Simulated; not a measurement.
**The 3-layer 2H-MoSSe (2H stacking) between two gates**

How do the bands of the 3-layer 2H-MoSSe (2H stacking) follow a displacement field between two gates?

Main program and level: unnamed code; plane-wave DFT, PBEsol-D3(BJ), built-in PAW, in the first sound run; inputs show where later runs differ.

**1. Starting point**

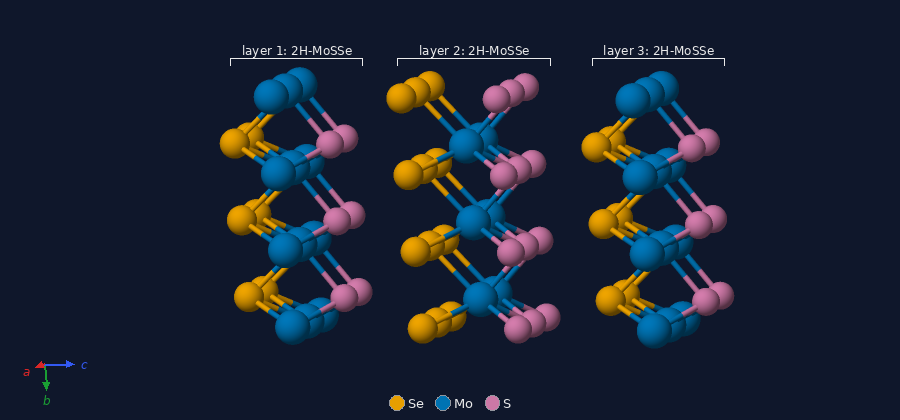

Start, viewed from the side, with the c axis across the page; selenium orange, molybdenum blue, sulfur pink. 2×3×1 cells are drawn. Bonds to atoms that aren't drawn are left out. Some periodic images of atoms are drawn too.

The cell holds 9 atoms: 3 Se, 3 Mo and 3 S. Its edges and angles: a = 3.250 Å, b = 3.250 Å, c = 63.579 Å, α = 90.0°, β = 90.0°, γ = 120.0°. Regions: layer 1: 2H-MoSSe, 3 atoms (1 Se, 1 Mo and 1 S); layer 2: 2H-MoSSe, 3 atoms (1 Se, 1 Mo and 1 S); layer 3: 2H-MoSSe, 3 atoms (1 Se, 1 Mo and 1 S). Vacuum lies along c.

**2. Relaxing the slab**

The starting cell is a guess, so the in-plane lattice and the atoms are relaxed first, with the slab cut off from its images along the normal.

input.yaml reads:

```yaml
crystal:
  lattice:
    - [3.25, 0.0, 0.0]
    - [-1.625, 2.8145825623, 0.0]
    - [0.0, 0.0, 63.579214136]
  atoms:
    - { symbol: Se, position: [0.3333333333, 0.6666666667, 0.3719769161] }
    - { symbol: Mo, position: [0.0, 0.0, 0.4004205747] }
    - { symbol: S, position: [0.3333333333, 0.6666666667, 0.4253445367] }
    - { symbol: Se, position: [0.0, 0.0, 0.4733161897] }
    - { symbol: Mo, position: [0.3333333333, 0.6666666667, 0.5017598484] }
    - { symbol: S, position: [0.0, 0.0, 0.5266838103] }
    - { symbol: Se, position: [0.3333333333, 0.6666666667, 0.5746554633] }
    - { symbol: Mo, position: [0.0, 0.0, 0.603099122] }
    - { symbol: S, position: [0.3333333333, 0.6666666667, 0.6280230839] }
  periodic: [true, true, false]
kpoints:
  mp_grid: { grid: [12, 12, 1] }
hamiltonian:
  xc: pbesol
  dispersion: d3bj
scf:
  occupations: { method: fermi_dirac, width: 0.05 }
  convergence: { dr2_threshold: 1.0e-09 }
relax:
  f_tol: 0.004
  max_steps: 90
  cell: {}
output:
  write_potential: true
  write_density: true
  volumetric_format: npy
```

On the command line:

```console
> dft run input.yaml --threads 4 --pin off --max-ram 6144MiB --backend cpu --events-out ev --progress --plain --runs-dir out
```

Numbers of over 12 decimals in the logs are rounded to 6 here.

Output:

```text
Warning: relax.cell: scf.convergence.dr2_threshold = 1e-9 eV is looser than the 1.3032200773e-10 eV advised for a relaxation that steers and ends on the stress (1e-10 eV for each atom of the cell: 9, times the square of relax.cell.stress_2d_tol = 0.05 N/m over 26.3 Å (the atoms' height at the walk's start and 5 Å past either face), 1.903e-2 GPa, over a crystal's default 0.05). What an SCF threshold leaves in a stress goes as its square root, and in the free energy as the threshold itself, and one threshold admits the most on a small cell: [figures from the program's tests cut] Set scf.convergence.dr2_threshold to 1.3032200773e-10 eV or tighter. [rest of the remark cut]
Engine: dft, x86_64-unknown-linux-gnu
Pseudopotentials: kind: paw
Pseudopotential: Se, paw, valence charge 16, recommended cutoff 420 eV (normal), Se.paw
Pseudopotential: Mo, paw, valence charge 14, recommended cutoff 420 eV (normal), Mo.paw
Pseudopotential: S, paw, valence charge 6, recommended cutoff 420 eV (normal), S.paw
Functional definition: PBEsol
  exchange = pbesol_x
  correlation = pbesol_c
Crystal: 9 atoms, lattice volume = 581.584 Å³
Basis set: ecut = 420 eV, 11553 PW (Γ), exchange–correlation on 48×48×864 points (8 copies of the dense FFT grid, shifted against one another)
Bands: 65, of which v1, the nominal top of the filled ones, is band 54 counted from 1 (53 counted from 0)
Symmetry: 6 space group operations
Space group: P3m1 (ITA 156), of the structure as read, at distance tolerance 8.3e-5 Å
k-points: 19 of 144 (time reversal used)
Non-local potential: Se, projectors of the file, l = 0: 2, l = 1: 2, l = 2: 3, l = 3: 1
Non-local potential: Mo, projectors of the file, l = 0: 3, l = 1: 2, l = 2: 2, l = 3: 1
Non-local potential: S, projectors of the file, l = 0: 2, l = 1: 2, l = 2: 2
PAW form: soft (Blöchl's): semilocal exchange-correlation on the pseudo side does not see the compensation charge
PAW frozen core: Se, regenerated for the run's functional, and the local potential with it (the file was generated under x = pbe(κ = 0.804, μ = 0.219515), c = pbe(β = 0.066725))
PAW frozen core: Mo, regenerated for the run's functional, and the local potential with it (the file was generated under x = pbe(κ = 0.804, μ = 0.219515), c = pbe(β = 0.066725))
PAW frozen core: S, regenerated for the run's functional, and the local potential with it (the file was generated under x = pbe(κ = 0.804, μ = 0.219515), c = pbe(β = 0.066725))
PAW one-centre angular grid: Se, 590 points (default); XC on 64 Gauss nodes
PAW one-centre angular grid: Mo, 590 points (default); XC on 64 Gauss nodes
PAW one-centre angular grid: S, 110 points (default); XC on 64 Gauss nodes
Initial density: superposition of atomic densities (neutral atoms: chi_scale 0, normalization atom), corrected by the library's trained network
Initial wavefunctions: pseudopotential atomic-orbital guess
Functional: x = pbesol(κ = 0.804, μ = 0.123457), c = pbesol(β = 0.046)
SCF iter   1: F=—  HF=-33629.718311 eV  |F-HF|=—  |Δ(HF+E_count)|=         —  Δρ=4.29e-3  dr2=4.40e-1  ethr=1.77e-3  ⟨swp⟩=13.6  Hψ=7259  notcnv=0
preconditioner: auto → Resta (q_TF=auto, 2.061 Å⁻¹)  ε∞=3.3  [insulator: Δε(μ)=0.470 eV  Ē_g=7.438 eV  σ=0.050 eV  W_gap=0.98  n_scr=40 (ndim 8)  ℏωp=11.3 eV  f_vac=0.688  D(μ)=0.02/eV (n_scr^D=0)  ε∞_Penn≈3.3  vacuum switching on, ρ_ref=4.0e-3 e/Å³]
SCF iter   2: F=—  HF=-33629.733994 eV  |F-HF|=—  |Δ(HF+E_count)|=   1.57e-2  Δρ=3.50e-3  dr2=7.49e-1  ethr=4.07e-4  ⟨swp⟩=4.1  Hψ=2301  notcnv=0  defer=57
SCF iter   3: F=—  HF=-33629.683137 eV  |F-HF|=—  |Δ(HF+E_count)|=   5.09e-2  Δρ=1.64e-3  dr2=1.56e-2  ethr=4.07e-4  ⟨swp⟩=3.6  Hψ=2647  notcnv=0  defer=43
SCF iter   4: F=—  HF=-33629.685480 eV  |F-HF|=—  |Δ(HF+E_count)|=   2.34e-3  Δρ=6.73e-4  dr2=8.16e-3  ethr=1.45e-5  ⟨swp⟩=3.8  Hψ=2997  notcnv=0  defer=35
SCF iter   5: F=—  HF=-33629.684939 eV  |F-HF|=—  |Δ(HF+E_count)|=   5.40e-4  Δρ=3.48e-4  dr2=1.47e-3  ethr=7.56e-6  ⟨swp⟩=2.8  Hψ=1624  notcnv=0  defer=35
SCF iter   6: F=—  HF=-33629.685355 eV  |F-HF|=—  |Δ(HF+E_count)|=   4.16e-4  Δρ=1.99e-4  dr2=6.09e-3  ethr=1.37e-6  ⟨swp⟩=3.1  Hψ=2578  notcnv=0  defer=35  recentre
SCF iter   7: F=—  HF=-33629.684984 eV  |F-HF|=—  |Δ(HF+E_count)|=   3.71e-4  Δρ=1.68e-4  dr2=3.15e-4  ethr=1.37e-6  ⟨swp⟩=3.0  Hψ=1857  notcnv=0  defer=30
SCF iter   8: F=—  HF=-33629.685029 eV  |F-HF|=—  |Δ(HF+E_count)|=   4.48e-5  Δρ=5.22e-5  dr2=3.17e-5  ethr=2.92e-7  ⟨swp⟩=2.5  Hψ=1796  notcnv=0  defer=30
SCF iter   9: F=—  HF=-33629.684971 eV  |F-HF|=—  |Δ(HF+E_count)|=   5.75e-5  Δρ=2.71e-5  dr2=1.78e-5  ethr=2.93e-8  ⟨swp⟩=3.1  Hψ=2069  notcnv=0  defer=30
SCF iter  10: F=—  HF=-33629.684971 eV  |F-HF|=—  |Δ(HF+E_count)|=   6.01e-7  Δρ=1.04e-5  dr2=1.15e-6  ethr=1.65e-8  ⟨swp⟩=2.8  Hψ=1696  notcnv=0  defer=30
SCF iter  11: F=—  HF=-33629.684981 eV  |F-HF|=—  |Δ(HF+E_count)|=   1.04e-5  Δρ=3.69e-6  dr2=2.77e-7  ethr=1.06e-9  ⟨swp⟩=3.6  Hψ=2371  notcnv=0  defer=30
SCF iter  12: F=—  HF=-33629.684981 eV  |F-HF|=—  |Δ(HF+E_count)|=   6.73e-8  Δρ=2.48e-6  dr2=1.14e-7  ethr=2.57e-10  ⟨swp⟩=3.2  Hψ=2037  notcnv=0  defer=30
SCF iter  13: F=—  HF=-33629.684981 eV  |F-HF|=—  |Δ(HF+E_count)|=   5.39e-9  Δρ=1.06e-6  dr2=2.18e-8  ethr=1.06e-10  ⟨swp⟩=2.8  Hψ=1710  notcnv=0  defer=30
SCF iter  14: F=—  HF=-33629.684981 eV  |F-HF|=—  |Δ(HF+E_count)|=   8.56e-9  Δρ=3.72e-7  dr2=3.13e-9  ethr=2.02e-11  ⟨swp⟩=3.2  Hψ=1918  notcnv=0  defer=30
SCF iter  15: F=—  HF=-33629.684981 eV  |F-HF|=—  |Δ(HF+E_count)|=   4.98e-9  Δρ=2.52e-7  dr2=2.80e-9  ethr=1.00e-12  ⟨swp⟩=11.8  Hψ=9045  notcnv=0
SCF iter  16: F=-33629.684981 eV  HF=-33629.684981 eV  |F-HF|=1.17e-9  |Δ(HF+E_count)|=   1.15e-9  Δρ=1.34e-7  dr2=3.94e-10  ethr=1.00e-12  ⟨swp⟩=8.2  Hψ=7643  notcnv=0
SCF 1 converged in 16 iterations: F = -33629.684981 eV  dr2 = 3.94e-10
  greatest PAW one-centre occupation: 1.000 electrons in one spin orbital (limit 2), on the Se atom at site 3 (counted from 0), in its partial waves of l = 2
relax step   1: F+E_penalty+E_count = -33629.68498105 eV  Δ(F+E_penalty+E_count) = +0.000e0 eV  max|allowed force component| = 1.862e0 eV/Å  Δτ_max = 0.0000 Å  P = -20.789 N/m  Ω = 581.584 Å³  fix = [c, alpha, beta]  reactions: c +0.000 N/m  (16 SCF iters, accepted)
Crystal: 9 atoms, lattice volume = 556.286 Å³
Basis set: ecut = 420 eV, 10893 PW (Γ), exchange–correlation on 48×48×864 points (8 copies of the dense FFT grid, shifted against one another)
Initial density: handed on by an earlier stage of this run
Initial wavefunctions: those handed on with the density
[...]
relax step   4: F+E_penalty+E_count = -33630.47554824 eV  Δ(F+E_penalty+E_count) = -6.253e-2 eV  max|allowed force component| = 1.061e-1 eV/Å  Δτ_max = 0.1944 Å  P = -0.760 N/m  Ω = 553.183 Å³  energy of the carried Pulay correction = +8.435e-4 eV  fix = [c, alpha, beta]  reactions: c -0.000 N/m  (17 SCF iters, accepted)
[...]
relax step   5: F+E_penalty+E_count = -33630.48640564 eV  Δ(F+E_penalty+E_count) = -1.086e-2 eV  max|allowed force component| = 8.936e-2 eV/Å  Δτ_max = 0.1911 Å  P = +0.873 N/m  Ω = 551.192 Å³  energy of the carried Pulay correction = +9.042e-4 eV  fix = [c, alpha, beta]  reactions: c +0.000 N/m  (18 SCF iters, accepted)
[...]
relax step   6: F+E_penalty+E_count = -33630.49062942 eV  Δ(F+E_penalty+E_count) = -4.224e-3 eV  max|allowed force component| = 5.800e-3 eV/Å  Δτ_max = 0.0457 Å  P = +0.002 N/m  Ω = 553.319 Å³  energy of the carried Pulay correction = +8.393e-4 eV  fix = [c, alpha, beta]  reactions: c +0.000 N/m  (12 SCF iters, accepted)
[...]
relax step   7: F+E_penalty+E_count = -33630.49058807 eV  Δ(F+E_penalty+E_count) = +4.135e-5 eV  max|allowed force component| = 3.604e-2 eV/Å  Δτ_max = 0.0203 Å  P = -0.165 N/m  Ω = 553.286 Å³  energy of the carried Pulay correction = +8.403e-4 eV  fix = [c, alpha, beta]  (14 SCF iters, rejected (line search))
[...]
relax step   8: F+E_penalty+E_count = -33630.49073128 eV  Δ(F+E_penalty+E_count) = -1.019e-4 eV  max|allowed force component| = 2.446e-3 eV/Å  Δτ_max = 0.0099 Å  P = +0.007 N/m  Ω = 553.225 Å³  energy of the carried Pulay correction = +8.422e-4 eV  fix = [c, alpha, beta]  reactions: c +0.000 N/m  (11 SCF iters, accepted)
Initial wavefunctions: pseudopotential atomic-orbital guess (no wavefunctions were taken with the density)
iter 1 solved again at ethr=8.11e-8 eV; its pass at ethr=3.10e-3 eV (dr2=8.76e-5 eV) is discarded
SCF iter   1: F=—  HF=-33630.489750 eV  |F-HF|=—  |Δ(HF+E_count)|=         —  Δρ=2.94e-5  dr2=6.52e-7  ethr=8.11e-8  ⟨swp⟩=6.8  Hψ=13799  notcnv=0
preconditioner: auto → LDOS  [insulator: Δε(μ)=0.233 eV  Ē_g=8.020 eV  σ=0.050 eV  W_gap=0.75  n_scr=42 (ndim 8)  ℏωp=11.6 eV  f_vac=0.704  D(μ)=0.13/eV (n_scr^D=4)  ε∞_Penn≈3.1  β→1.0]
SCF iter   2: F=—  HF=-33630.489793 eV  |F-HF|=—  |Δ(HF+E_count)|=   4.31e-5  Δρ=4.85e-6  dr2=1.11e-7  ethr=6.03e-10  ⟨swp⟩=4.1  Hψ=3285  notcnv=0
SCF iter   3: F=—  HF=-33630.489793 eV  |F-HF|=—  |Δ(HF+E_count)|=   1.67e-7  Δρ=2.27e-6  dr2=1.25e-7  ethr=1.03e-10  ⟨swp⟩=3.2  Hψ=2834  notcnv=0
SCF iter   4: F=—  HF=-33630.489793 eV  |F-HF|=—  |Δ(HF+E_count)|=   1.04e-8  Δρ=1.59e-6  dr2=1.32e-7  ethr=1.03e-10  ⟨swp⟩=3.3  Hψ=2477  notcnv=0
SCF iter   5: F=—  HF=-33630.489793 eV  |F-HF|=—  |Δ(HF+E_count)|=   9.62e-9  Δρ=5.88e-7  dr2=1.10e-8  ethr=1.03e-10  ⟨swp⟩=2.6  Hψ=1589  notcnv=0
SCF iter   6: F=-33630.489793 eV  HF=-33630.489793 eV  |F-HF|=3.14e-9  |Δ(HF+E_count)|=  4.07e-10  Δρ=2.19e-7  dr2=8.16e-10  ethr=1.00e-12  ⟨swp⟩=15.4  Hψ=12039  notcnv=0
SCF 9 converged in 6 iterations: F = -33630.489793 eV  dr2 = 8.16e-10
relax step   9: F+E_penalty+E_count = -33630.48979315 eV  Δ(F+E_penalty+E_count) = +9.381e-4 eV  max|allowed force component| = 2.438e-3 eV/Å  Δτ_max = 0.0000 Å  P = +0.012 N/m  Ω = 553.225 Å³  fix = [c, alpha, beta]  reactions: c +0.000 N/m  stress off target by 1.18e-2 N/m on what of the cell is left free  SCF on the basis re-selected at this cell (its energy is not comparable with the rows above)  (6 SCF iters)
basis re-selected at this cell: Δ(F+E_penalty+E_count) = +9.381e-4 eV, ΔP = +0.005 N/m vs the last step (what re-selecting the basis moved, of the pressure what is left beyond the Pulay correction that the steps carried, after the strain that the cell walked since its last selection, with what the two solves' SCF thresholds leave and, on support functions, any second-order correction that the steps lacked; it is no m [...]
WARN: The output density's exchange-correlation potential varies sharply where the density is thin. Do not read a vacuum level from v_tot or v_xc, or from such a field of the output density. On a cell that repeats whose density bears no net charge and no dipole along the vacuum's axis use v_es (v_loc + v_h of the components); under efield.dipole_correction with no amplitude use v_es + v_field, which holds any externa [...]
SCF converged after 6 iterations
Free energy (F): -33630.489793 eV
Harris-Foulkes:  -33630.489793 eV  (|F-HF|=3.14e-9)
Internal energy: -33630.488309 eV  (E = F + TS)
E sigma→0 (E₀):  -33630.489051 eV
Entropy (-TS):   -0.001484 eV (-0.165 meV/atom)
Fermi energy:    -4.738440 eV
--- Per-component energies (eV) ---
  E_band       = -3297.872856
  E_kinetic    = 2011.207924
  E_local      = -1229353.288767  (includes V_loc(G=0)·N_el)
  E_nonlocal   = -1257.497411
  E_hartree    = 613174.412990
  E_xc         = -1151.803112
  E_vxc        = -1250.024333  (∫ρ·V_xc dr)
  E_paw        = -16787.633926  (= ΣΔE_a)
  E_vpaw       = 202.902340  (= ΣTr[D̂ρ^β])
  E_aug_tail   = -0.001672  (compensation charges beyond the density's cutoff)
  E_ewald      = 599733.665966
  E_disp       = -3.389398  (pairwise vdW)
  E_core_change = 3.839097  (= ΣΔE_core)
  E_smearing   = -0.001484  (= −TS)
  E_closure    = -0.000000  (closes the sum)
  Σ components = -33630.489793   (vs F -33630.489793, Δ=0.00e0)
--- Forces (eV/Å), atoms counted from 1 ---
  atom   1  Se     0.00000000    -0.00000000    -0.00116912
  atom   2  Mo     0.00000000    -0.00000000     0.00095342
  atom   3  S      0.00000000    -0.00000000    -0.00072375
  atom   4  Se     0.00000000     0.00000000    -0.00164000
  atom   5  Mo     0.00000000     0.00000000     0.00243903
  atom   6  S      0.00000000     0.00000000    -0.00091968
  atom   7  Se     0.00000000    -0.00000000     0.00021539
  atom   8  Mo     0.00000000    -0.00000000     0.00080357
  atom   9  S      0.00000000    -0.00000000     0.00005123
  max |Σ_I F_I| component: 1.01e-5 eV/Å
--- 2D stress c σ (N/m, compression-positive) ---
        0.011783      -0.000000       0.000000
       -0.000000       0.011783       0.000000
        0.000000       0.000000       0.000000
  P = ½ c Tr σ = 0.0118 N/m
--- Band table (eV; the first three rows and the last of 19) ---
  k-point 0: bands = [... 50 lower, -6.1983, -5.7136, -5.3869, -4.8035, -3.2330, -3.2330, -2.8175, -2.8175, ... 7 higher]
  k-point 1: bands = [... 50 lower, -6.3079, -5.6733, -5.4584, -4.9795, -3.3754, -3.2159, -3.1718, -2.8658, ... 7 higher]
  k-point 2: bands = [... 50 lower, -6.4677, -6.1326, -5.7044, -5.4239, -3.9596, -3.5009, -3.4176, -3.0812, ... 7 higher]
  k-point 18: bands = [... 50 lower, -7.2457, -6.2307, -5.7111, -5.1209, -4.3896, -3.8545, -3.6847, -3.2798, ... 7 higher]
  the weakly bound empty levels are not read free of the cell's end (no_gap_told)
--- Relaxed structure (8 steps of the walk, 7 accepted, 1 SCFs on fresh bases) ---
  F+E_penalty+E_count = -33630.48979315 eV   max|allowed force component| = 2.438e-3 eV/Å   (the final SCF, on the basis selected at the relaxed cell)
  cell:  # Å, volume = 553.2252 Å³
    - [3.169772, 0, 0]
    - [-1.584886, 2.745103, 0]
    - [0, 0, 63.579214136]
  atoms:
    - { symbol: Se, position: [0.333333, 0.666667, 0.380059] }
    - { symbol: Mo, position: [0, -2.17018904013385e-17, 0.406873] }
    - { symbol: S, position: [0.333333, 0.666667, 0.430967] }
    - { symbol: Se, position: [0, -2.17018904013385e-17, 0.474722] }
    - { symbol: Mo, position: [0.333333, 0.666667, 0.501513] }
    - { symbol: S, position: [0, -2.17018904013385e-17, 0.525577] }
    - { symbol: Se, position: [0.333333, 0.666667, 0.569278] }
    - { symbol: Mo, position: [0, -2.17018904013385e-17, 0.596100] }
    - { symbol: S, position: [0.333333, 0.666667, 0.620192] }
```

Wall time 2.4 min (4 threads of AMD EPYC 9R14 (Zen 4), shared host); peak memory 1.6 GiB.

Step by step:

```
step  energy less that of the first step (eV)  largest force component (eV/Å)  volume (Å³)
   1                                   0.0000                          1.8622       581.58
   2                                  -0.3571                          2.1486       556.29
   3                                  -0.7280                          0.3419       547.46
   4                                  -0.7906                          0.1061       553.18
   5                                  -0.8014                          0.0894       551.19
   6                                  -0.8056                          0.0058       553.32
   7                                  -0.8056                          0.0360       553.29
   8                                  -0.8057                          0.0024       553.23
  9*                                  -0.8048                          0.0024       553.23
```

Relaxation steps marked * repeat the geometry before them on a plane-wave basis chosen anew for their cell, so energy and pressure can jump there. Relaxation step 7 was tried and not accepted.

The run keeps the 6 symmetry operations that it works with, so distortions that break them were not tested.

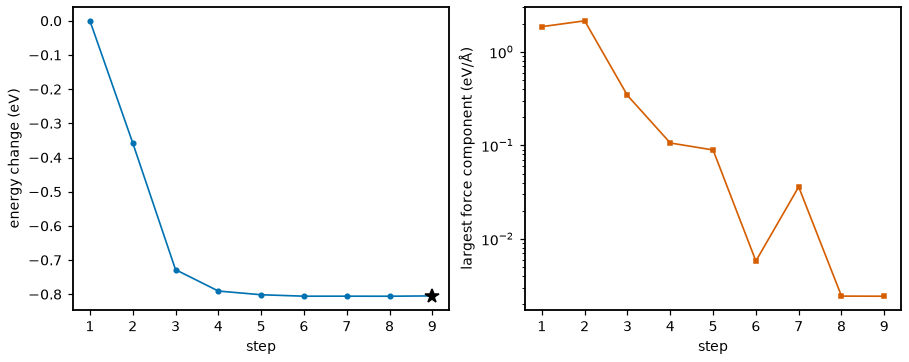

Energy and largest force along the relaxation. Stars mark steps on a basis chosen anew.

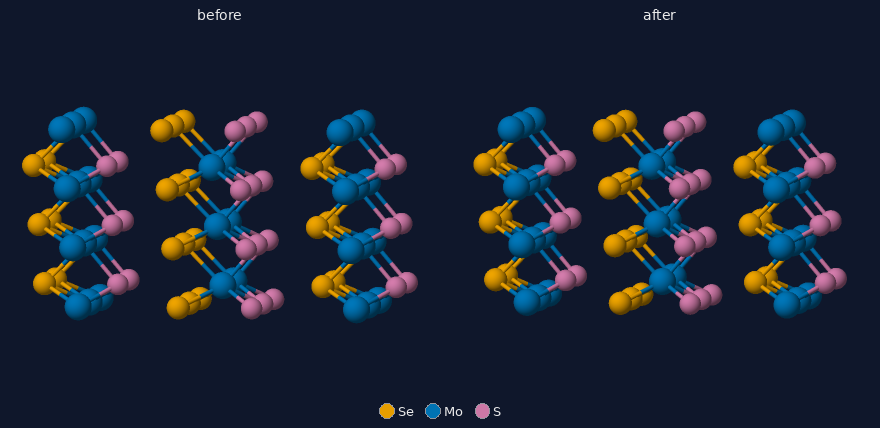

The structure before and after the relaxation, drawn at the same scale. Bonds to atoms that aren't drawn are left out.

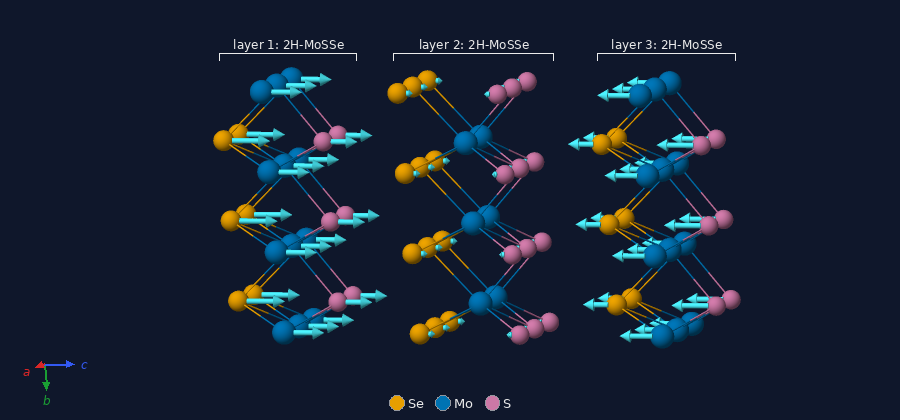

Displacements in the relaxation, exaggerated, measured against the changing cell; the longest in the cell stands for 0.51 Å. Bonds to atoms that aren't drawn are left out. 2×3×1 cells are drawn. Some periodic images of atoms are drawn too.

```
cell as run  before  after  change
      a (Å)   3.250  3.170  -2.5 %
      b (Å)   3.250  3.170  -2.5 %
```

The atoms that moved most (Å, along periodic axes as changes of fractional coordinates times the final cell, across vacuum about the mean position):

```
atom     dx     dy      dz  length
 Se1  0.000  0.000   0.514   0.514
  S9  0.000  0.000  -0.498   0.498
 Mo8  0.000  0.000  -0.445   0.445
 Mo2  0.000  0.000   0.410   0.410
  S3  0.000  0.000   0.357   0.357
 Se7  0.000  0.000  -0.342   0.342
 Se4  0.000  0.000   0.089   0.089
  S6  0.000  0.000  -0.070   0.070
```

Numbers from this step:

| Quantity | Value |
| --- | --- |
| energy at zero smearing | -33630.4891 eV |

The lattice constant a goes from 3.250 to 3.170 Å.

[end of part 1 of 4]

[Logs are printed without paths, hosts, clocks, repeated set-up lines and the standing remarks that a program may print on its own settings, such as how far it seeks lower states.]

[Hosts, paths, dates, database ids (printed as entryN), source tags and the programs' standing remarks are cut or masked in the printed files.]

[Maps of the electrostatic potential energy from the program leave out the sawtooth potential of an applied field or a dipole correction, so their vacuum need not be flat; planar profiles and work functions include it.]
